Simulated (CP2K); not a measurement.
**GFN1-xTB run of MgCl2 (SMILES [Cl][Mg][Cl])**

What is the energy change on altering one bond length of MgCl2 at GFN1-xTB? 

The results are computed with CP2K 2026.2.

7 further runs of the same task are left out: 3 that didn't finish, 4 set aside as unsound or not needed.

## Step 1: The structure to begin with

MgCl2: 3 atoms, total charge 0, spin state singlet. SMILES: `[Cl][Mg][Cl]`. The coordinates come from a PBE0-D4/def2-TZVP relaxation.

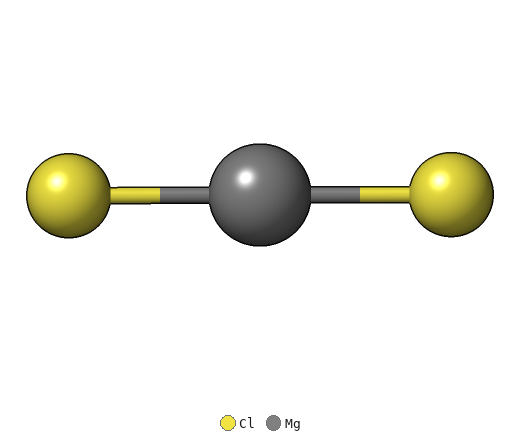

Viewed from a chosen angle; chlorine yellow, magnesium grey.

## Step 2: The energy at GFN1-xTB

mol.inp

```
&GLOBAL
 PROJECT mol
 RUN_TYPE ENERGY
 PRINT_LEVEL MEDIUM
&END GLOBAL

&FORCE_EVAL
 METHOD Quickstep
 &DFT
  &QS
   METHOD XTB
   EPS_DEFAULT 1.0E-10
   &XTB
    GFN_TYPE TBLITE
    &TBLITE
     METHOD GFN1
    &END TBLITE
    CHECK_ATOMIC_CHARGES F
   &END XTB
  &END QS
  &POISSON
   PERIODIC NONE
   POISSON_SOLVER ANALYTIC
  &END POISSON
  &SCF
   SCF_GUESS ATOMIC
   EPS_SCF 1.0E-07
   MAX_SCF 150
   ADDED_MOS 4
   &DIAGONALIZATION
    ALGORITHM STANDARD
   &END DIAGONALIZATION
   &MIXING
    METHOD DIRECT_P_MIXING
    ALPHA 0.4
   &END MIXING
   &SMEAR ON
    METHOD FERMI_DIRAC
    ELECTRONIC_TEMPERATURE [K] 300
   &END SMEAR
  &END SCF
  &PRINT
   &MOMENTS
    PERIODIC F
    REFERENCE COM
    MAX_MOMENT 1
   &END MOMENTS
   &MO ON
    ENERGIES T
    OCCUPATION_NUMBERS T
    NDIGITS 6
    &EACH
     QS_SCF 0
    &END EACH
    ADD_LAST NUMERIC
   &END MO
   &HIRSHFELD OFF
   &END HIRSHFELD
  &END PRINT
 &END DFT
 &SUBSYS
  &CELL
   ABC 10.9 14.1 10.9
   PERIODIC NONE
  &END CELL
  &COORD
   SCALED T
   Cl   0.54285780   0.64642553   0.54343119
   Mg   0.49980275   0.50004255   0.49995413
   Cl   0.45714220   0.35357447   0.45656881
  &END COORD
 &END SUBSYS
&END FORCE_EVAL
```

Command:

```
$ OMP_NUM_THREADS=1 cp2k.psmp -i mol.inp -o mol.out
```

Log:

```text
CP2K| version string:                                       CP2K version 2026.2
[...]
 GLOBAL| Method name                                                        CP2K
[...]
 GLOBAL| Run type                                                         ENERGY
[...]
                             - Atoms:                                          3
[...]
                             - Spherical basis functions:                     22
[...]
 Number of electrons:                                                         16
[...]
  *** SCF run converged in    15 steps ***
[...]
  Fermi energy:                                                -0.37846829137805
[...]
 TB_DIPOLE| Moment [Debye]         -0.00568846       0.00158043      -0.00132399
 TB_DIPOLE| Derivative [a.u.]       0.00000000       0.00000000       0.00000000
[...]
 ENERGY| Total FORCE_EVAL ( QS ) energy [hartree]             -9.288647338366953
[...]
```

It took 0.22 s on 1 thread of Arm Neoverse V2, shared host.

## Step 3: The distorted shape at the same level

qs.inp

```
&FORCE_EVAL
 METHOD QS
 &DFT
  &QS
   METHOD XTB
   EPS_DEFAULT 1.0E-10
   &XTB
    GFN_TYPE TBLITE
    &TBLITE
     METHOD GFN1
    &END TBLITE
    CHECK_ATOMIC_CHARGES F
   &END XTB
  &END QS
  # cluster boundary conditions
  &POISSON
   PERIODIC NONE
   POISSON_SOLVER ANALYTIC
  &END POISSON
  # SCF settings
  &SCF
   SCF_GUESS ATOMIC
   EPS_SCF 1.0E-07
   MAX_SCF 150
   ADDED_MOS 4
   &DIAGONALIZATION
    ALGORITHM STANDARD
   &END DIAGONALIZATION
   &MIXING
    METHOD DIRECT_P_MIXING
    ALPHA 0.4
   &END MIXING
   &SMEAR ON
    METHOD FERMI_DIRAC
    ELECTRONIC_TEMPERATURE [K] 300
   &END SMEAR
  &END SCF
  &PRINT
   &MOMENTS
    PERIODIC F
    REFERENCE COM
    MAX_MOMENT 1
   &END MOMENTS
   &MO ON
    ENERGIES T
    OCCUPATION_NUMBERS T
    NDIGITS 6
    &EACH
     QS_SCF 0
    &END EACH
    ADD_LAST NUMERIC
   &END MO
   &HIRSHFELD OFF
   &END HIRSHFELD
  &END PRINT
 &END DFT
 # atoms, cell and kinds
 &SUBSYS
  &CELL
   ABC 11 14.4 11
   PERIODIC NONE
  &END CELL
  &COORD
   SCALED T
   Cl   0.54563823   0.65412983   0.54626027
   Mg   0.50297459   0.51079649   0.50317845
   Cl   0.45436177   0.34587017   0.45373973
  &END COORD
 &END SUBSYS
&END FORCE_EVAL

&GLOBAL
 PROJECT_NAME qs
 RUN_TYPE ENERGY
 PRINT_LEVEL MEDIUM
&END GLOBAL
```

Command:

```
$ OMP_NUM_THREADS=1 cp2k.psmp qs.inp > qs.out
```

Log:

```text
CP2K| version string:                                       CP2K version 2026.2
[...]
 GLOBAL| Method name                                                        CP2K
[...]
 GLOBAL| Run type                                                         ENERGY
[...]
                             - Atoms:                                          3
[...]
                             - Spherical basis functions:                     22
[...]
 Number of electrons:                                                         16
[...]
  *** SCF run converged in    18 steps ***
[...]
  Fermi energy:                                                -0.40834145679577
[...]
 TB_DIPOLE| Moment [Debye]          0.28867606       1.30402271       0.29722490
 TB_DIPOLE| Derivative [a.u.]       0.00000000       0.00000000       0.00000000
[...]
 ENERGY| Total FORCE_EVAL ( QS ) energy [hartree]             -9.273322699758733
[...]
```

Run time: 0.22 s. Hardware: 1 thread of Arm Neoverse V2, shared host.

## Step 4: Summary of results

Level: GFN1-xTB.

| quantity | value |
| --- | --- |
| first shape: total energy | -9.28865 Eh |
| first shape: dipole moment (from atomic charges alone) | 0.01 D |
| first shape: HOMO energy | -13.16 eV |
| first shape: LUMO energy | -9.40 eV |
| first shape: HOMO–LUMO gap | 3.75 eV |
| distorted shape: total energy | -9.27332 Eh |
| distorted shape: dipole moment (from atomic charges alone) | 1.37 D |
| distorted shape: HOMO energy | -12.87 eV |
| distorted shape: LUMO energy | -10.22 eV |
| distorted shape: HOMO–LUMO gap | 2.66 eV |
| energy change with the Mg2–Cl3 bond stretched from 2.169 to 2.494 Å | 0.417 eV |

**Reading.** With the Mg2–Cl3 bond stretched from 2.169 to 2.494 Å the energy rises by 0.42 eV (9.6 kcal/mol). The first shape isn't relaxed at this level, so the change isn't measured from a minimum. The dipole (distorted shape) comes from point charges on the atoms alone, without atomic dipoles, so it is partial.
